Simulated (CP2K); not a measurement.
# PBE/TZV2P-MOLOPT-PBE-GTH (core potential) run of Si2NH6F (SMILES F[SiH2]N[SiH3])

What is the energy change on altering one bond length of Si2NH6F at PBE/TZV2P-MOLOPT-PBE-GTH (core potential)? 

The results are computed with CP2K 2026.2.

## 1. Starting point

The species is Si2NH6F (10 atoms), meant as a singlet with charge 0. SMILES: `F[SiH2]N[SiH3]`. The coordinates come from a PBE0-D4/def2-TZVP relaxation. This is one conformer, not always the lowest.

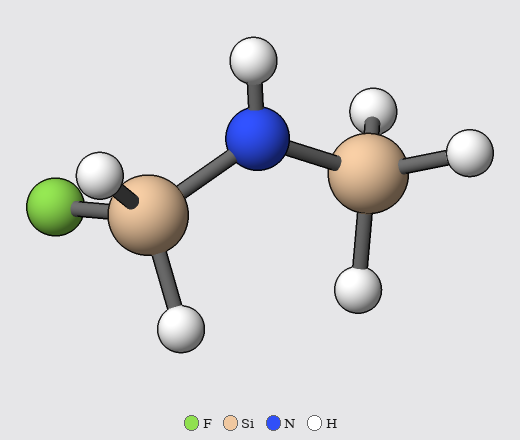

Viewed from a chosen angle; fluorine green, silicon light orange, nitrogen blue, hydrogen white.

## 2. A single-point energy at PBE/TZV2P-MOLOPT-PBE-GTH (core potential)

Input file molecule.inp:

```
&GLOBAL
   PROJECT_NAME molecule
   RUN_TYPE ENERGY
   PRINT_LEVEL MEDIUM
&END GLOBAL

&FORCE_EVAL
   METHOD Quickstep
   &DFT
      BASIS_SET_FILE_NAME BASIS_MOLOPT_UZH
      POTENTIAL_FILE_NAME POTENTIAL_UZH
      CHARGE 0
      MULTIPLICITY 1
      &QS
         METHOD GPW
         EPS_DEFAULT 1.0E-10
      &END QS
      # plane-wave cutoff in Ry
      &MGRID
         CUTOFF 400
         REL_CUTOFF 50
         NGRIDS 4
      &END MGRID
      &POISSON
         PERIODIC NONE
         POISSON_SOLVER MULTIPOLE
      &END POISSON
      &SCF
         SCF_GUESS ATOMIC
         EPS_SCF 1.0E-06
         MAX_SCF 150
         ADDED_MOS 10
         &DIAGONALIZATION
            ALGORITHM STANDARD
         &END DIAGONALIZATION
         &MIXING
            METHOD PULAY_MIXING
            ALPHA 0.3
            NBUFFER 4
         &END MIXING
      &END SCF
      # functional
      &XC
         &XC_FUNCTIONAL PBE
         &END XC_FUNCTIONAL
      &END XC
      &PRINT
         &MOMENTS
            PERIODIC F
            REFERENCE COM
            MAX_MOMENT 1
         &END MOMENTS
         &MO ON
            ENERGIES T
            OCCUPATION_NUMBERS T
            NDIGITS 6
            &EACH
               QS_SCF 0
            &END EACH
            ADD_LAST NUMERIC
         &END MO
         &HIRSHFELD OFF
         &END HIRSHFELD
      &END PRINT
   &END DFT
   # atoms, cell and kinds
   &SUBSYS
      &CELL
         ABC [angstrom] 10 11.8 10.6
         PERIODIC NONE
      &END CELL
      &COORD
         F      3.523500     7.045600     3.515850
         Si     4.710000     7.353100     4.546650
         N      5.599800     5.956500     4.956650
         Si     5.279800     4.815200     6.221250
         H      5.602200     8.318500     3.865850
         H      4.074900     7.890700     5.768450
         H      6.349300     5.715100     4.322550
         H      6.476500     4.629200     7.084150
         H      4.898700     3.481500     5.684550
         H      4.160600     5.368000     7.022850
      &END COORD
      &KIND F
         BASIS_SET TZV2P-MOLOPT-PBE-GTH-q7
         POTENTIAL GTH-PBE-q7
      &END KIND
      &KIND Si
         BASIS_SET TZV2P-MOLOPT-PBE-GTH-q4
         POTENTIAL GTH-PBE-q4
      &END KIND
      &KIND N
         BASIS_SET TZV2P-MOLOPT-PBE-GTH-q5
         POTENTIAL GTH-PBE-q5
      &END KIND
      &KIND H
         BASIS_SET TZV2P-MOLOPT-PBE-GTH-q1
         POTENTIAL GTH-PBE-q1
      &END KIND
   &END SUBSYS
&END FORCE_EVAL
```

On the command line:

```
$ OMP_NUM_THREADS=1 cp2k.psmp molecule.inp > molecule.out
```

Log:

```text
CP2K| version string:                                       CP2K version 2026.2
[...]
 GLOBAL| Method name                                                        CP2K
[...]
 GLOBAL| Run type                                                         ENERGY
[...]
 DFT| Spin restricted Kohn-Sham (RKS) calculation                            RKS
 DFT| Multiplicity                                                             1
[...]
 DFT| Charge                                                                   0
[...]
 FUNCTIONAL| PBE:
 QS| Method:                                                                 GPW
[...]
 QS| Density cutoff [a.u.]:                                                200.0
[...]
 QS| Relative density cutoff [a.u.]:                                        25.0
[...]
                             - Atoms:                                         10
[...]
                             - Spherical basis functions:                    200
[...]
 Number of electrons:                                                         26
[...]
     1 NoMix/Diag. 0.30E+00    4.8     0.74746129       -45.1798372721 -4.52E+01
[...]
    25 Pulay/Diag. 0.30E+00    4.5     0.00000050       -45.6886015514  2.27E-06
  *** SCF run converged in    25 steps ***
[...]
  Overlap energy of the core charge distribution:               0.00000016244571
  Self energy of the core charge distribution:               -118.15540407246354
  Core Hamiltonian energy:                                     33.02736416226784
  Hartree energy:                                              51.26995868347937
  Exchange-correlation energy:                                -11.83052048712788
  Total energy:                                               -45.68860155139849
[...]
                     Mulliken Population Analysis
 #  Atom  Element  Kind  Atomic population                           Net charge
       1     F        1          7.369202                             -0.369202
       2     Si       2          3.268620                              0.731380
       3     N        3          5.465031                             -0.465031
       4     Si       2          3.501677                              0.498323
       5     H        4          1.097879                             -0.097879
       6     H        4          1.094936                             -0.094936
       7     H        4          0.924241                              0.075759
       8     H        4          1.093213                             -0.093213
       9     H        4          1.092636                             -0.092636
      10     H        4          1.092567                             -0.092567
 # Total charge                             26.000000                  0.000000
[...]
  Dipole moment [Debye]
    X=  0.1610821E+01 Y= -0.3298881E+00 Z=  0.3652340E+00  Total=      1.6843297
 ENERGY| Total FORCE_EVAL ( QS ) energy [hartree]            -45.688601551398492
[...]
```

Wall time 2.1 min (1 thread of Intel Xeon Platinum 8259CL at 2.50GHz (Skylake/Cascade Lake), shared host); peak memory 1.3 GiB.

## 3. The distorted shape, same level

Input file job.inp:

```
&GLOBAL
  PROJECT_NAME job
  RUN_TYPE ENERGY
  PRINT_LEVEL MEDIUM
&END

&FORCE_EVAL
  METHOD QS
  &DFT
    BASIS_SET_FILE_NAME BASIS_MOLOPT_UZH
    POTENTIAL_FILE_NAME POTENTIAL_UZH
    CHARGE 0
    MULTIPLICITY 1
    &QS
      METHOD GPW
      EPS_DEFAULT 1.0E-10
    &END
    &MGRID
      CUTOFF 400
      REL_CUTOFF 50
      NGRIDS 4
    &END
    &POISSON
      PERIODIC NONE
      POISSON_SOLVER MULTIPOLE
    &END
    &SCF
      SCF_GUESS ATOMIC
      EPS_SCF 1.0E-06
      MAX_SCF 50
      &OT ON
        MINIMIZER CG
        PRECONDITIONER FULL_ALL
      &END
      &OUTER_SCF
        EPS_SCF 1.0E-06
        MAX_SCF 10
      &END
    &END
    &XC
      &XC_FUNCTIONAL PBE
      &END
    &END
    &PRINT
      &MOMENTS
        PERIODIC F
        REFERENCE COM
        MAX_MOMENT 1
      &END
      &MO_CUBES
        NLUMO 3
        NHOMO -1
        WRITE_CUBE F
      &END
      &HIRSHFELD OFF
      &END
    &END
  &END
  &SUBSYS
    &CELL
      ABC [angstrom] 10.7 11.8 11.5
      PERIODIC NONE
    &END
    &COORD
      UNIT bohr
      F     -0.4128163     0.6253784    -5.1752512
      Si     1.8293437     1.2064692    -3.2273215
      N      3.5108220    -1.4327223    -2.4525338
      Si     2.9061097    -3.5894667    -0.0627862
      H      3.5153574     3.0308108    -4.5138471
      H      0.6291786     2.2223860    -0.9184541
      H      4.9271717    -1.8889022    -3.6508091
      H      5.1675449    -3.9409558     1.5678585
      H      2.1859350    -6.1097945    -1.0770022
      H     -1.7468628    -1.2912499     3.2697931
    &END
    &TOPOLOGY
      &CENTER_COORDINATES
      &END
    &END
    &KIND F
      BASIS_SET TZV2P-MOLOPT-PBE-GTH-q7
      POTENTIAL GTH-PBE-q7
    &END
    &KIND Si
      BASIS_SET TZV2P-MOLOPT-PBE-GTH-q4
      POTENTIAL GTH-PBE-q4
    &END
    &KIND N
      BASIS_SET TZV2P-MOLOPT-PBE-GTH-q5
      POTENTIAL GTH-PBE-q5
    &END
    &KIND H
      BASIS_SET TZV2P-MOLOPT-PBE-GTH-q1
      POTENTIAL GTH-PBE-q1
    &END
  &END
&END
```

On the command line:

```
$ OMP_NUM_THREADS=1 cp2k.psmp -i job.inp > job.out 2>&1
```

Log:

```text
CP2K| version string:                                       CP2K version 2026.2
[...]
 GLOBAL| Method name                                                        CP2K
[...]
 GLOBAL| Run type                                                         ENERGY
[...]
 DFT| Spin restricted Kohn-Sham (RKS) calculation                            RKS
 DFT| Multiplicity                                                             1
[...]
 DFT| Charge                                                                   0
[...]
 FUNCTIONAL| PBE:
 QS| Method:                                                                 GPW
[...]
 QS| Density cutoff [a.u.]:                                                200.0
[...]
 QS| Relative density cutoff [a.u.]:                                        25.0
[...]
                             - Atoms:                                         10
[...]
                             - Spherical basis functions:                    200
[...]
 Number of electrons:                                                         26
[...]
     1 OT CG       0.15E+00    5.5     0.17982140       -42.2847966241 -4.23E+01
[...]
    32 OT CG       0.10E+00    4.6     0.00000095       -45.5338465791 -3.73E-10
  *** SCF run converged in    32 steps ***
[...]
  Overlap energy of the core charge distribution:               0.00000015284267
  Self energy of the core charge distribution:               -118.15540407246354
  Core Hamiltonian energy:                                     32.78773848518227
  Hartree energy:                                              51.50360185197678
  Exchange-correlation energy:                                -11.66978299667734
  Total energy:                                               -45.53384657913917
[...]
                     Mulliken Population Analysis
 #  Atom  Element  Kind  Atomic population                           Net charge
       1     F        1          7.367062                             -0.367062
       2     Si       2          3.280078                              0.719922
       3     N        3          5.448694                             -0.448694
       4     Si       2          3.579256                              0.420744
       5     H        4          1.097691                             -0.097691
       6     H        4          1.081812                             -0.081812
       7     H        4          0.913594                              0.086406
       8     H        4          1.064350                             -0.064350
       9     H        4          1.062012                             -0.062012
      10     H        4          1.105451                             -0.105451
 # Total charge                             26.000000                 -0.000000
[...]
  Dipole moment [Debye]
    X=  0.3129059E+01 Y= -0.9175416E+00 Z= -0.8586924E+00  Total=      3.3719797
[...]
 HOMO - LUMO gap [eV] :    1.431580
 ENERGY| Total FORCE_EVAL ( QS ) energy [hartree]            -45.533846579139166
[...]
```

Run time: 4.2 min. Hardware: 1 thread of Intel Xeon Platinum 8259CL at 2.50GHz (Skylake/Cascade Lake), shared host; peak memory 1.1 GiB.

## 4. Results

At PBE/TZV2P-MOLOPT-PBE-GTH (core potential):

```
                                                           quantity         value
                                          first shape: total energy  -45.68860 Eh
                                         first shape: dipole moment        1.68 D
                                           first shape: HOMO energy      -6.78 eV
                                           first shape: LUMO energy      -0.88 eV
                                         first shape: HOMO–LUMO gap       5.89 eV
                                      distorted shape: total energy  -45.53385 Eh
                                     distorted shape: dipole moment        3.37 D
                                       distorted shape: HOMO energy      -5.83 eV
                                       distorted shape: LUMO energy      -4.40 eV
                                     distorted shape: HOMO–LUMO gap       1.43 eV
energy change with the Si4–H10 bond stretched from 1.483 to 3.264 Å      4.211 eV
```

**Reading.** One bond (distorted shape) is far stretched, which a spin-restricted single reference describes badly; a broken-symmetry solution may lie lower. With the Si4–H10 bond stretched from 1.483 to 3.264 Å the energy rises by 4.21 eV (97 kcal/mol). The first shape isn't relaxed at this level, so the change isn't measured from a minimum. A restricted reference can't describe the breaking bond well at this length.
